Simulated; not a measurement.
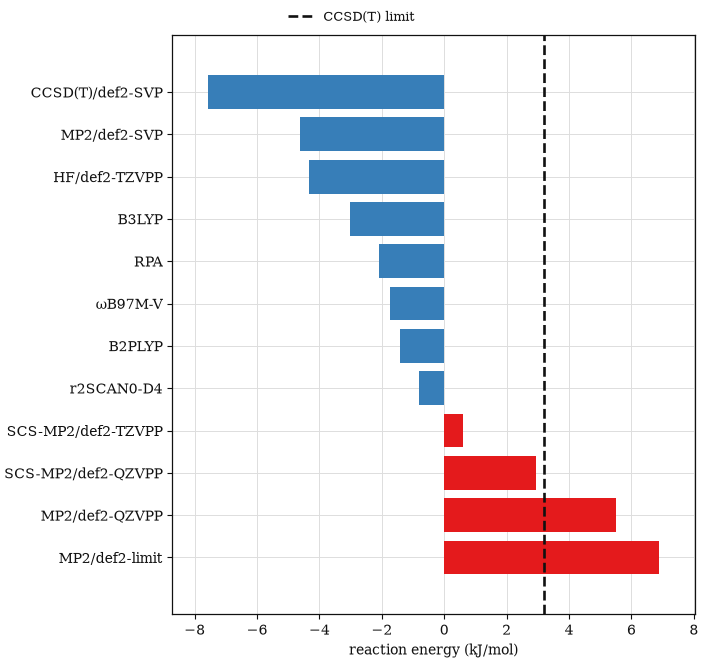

Electronic reaction energy of CH₄FNSe (NC(F)[SeH]) + H₂O (O) → CH₃FOSe (OC(F)[SeH]) + NH₃ (N) (SMILES in brackets) at several levels (functionals in def2-TZVPP unless a basis is named), isolated molecules at PBE0-D4 triple-zeta geometries, minima by their frequencies, no zero-point or thermal terms. The line is frozen-core CCSD(T) at the basis limit (MP2 extrapolated from triple and quadruple zeta, plus CCSD(T) less MP2 in a smaller set). RPA and B2PLYP hold a correlation term that converges slowly with the basis, so part of the distance to the limit is basis error. No dispersion term is added to B3LYP and B2PLYP. The distance of CCSD(T)/def2-SVP, MP2/def2-SVP, SCS-MP2/def2-TZVPP, SCS-MP2/def2-QZVPP and MP2/def2-QZVPP to the limit includes basis error.

Q: What range do the values span, the line included?

A: From −7.6 kJ/mol (CCSD(T)/def2-SVP) to 6.9 kJ/mol (MP2/def2-limit).

Q: Give the values.

A:
```tsv
level	kJ/mol	less CCSD(T) limit
CCSD(T)/def2-SVP	−7.6	−10.8
MP2/def2-SVP	−4.6	−7.8
HF/def2-TZVPP	−4.3	−7.5
B3LYP	−3.0	−6.2
RPA	−2.1	−5.3
ωB97M-V	−1.7	−4.9
B2PLYP	−1.4	−4.6
r2SCAN0-D4	−0.8	−4.0
SCS-MP2/def2-TZVPP	0.6	−2.6
SCS-MP2/def2-QZVPP	2.9	−0.3
MP2/def2-QZVPP	5.5	2.3
MP2/def2-limit	6.9	3.7
CCSD(T) limit	3.2	0.0
```

Caveats: no scalar relativity up to krypton; outer-core shells are correlated without core-valence functions, which makes the correlated values less sure.
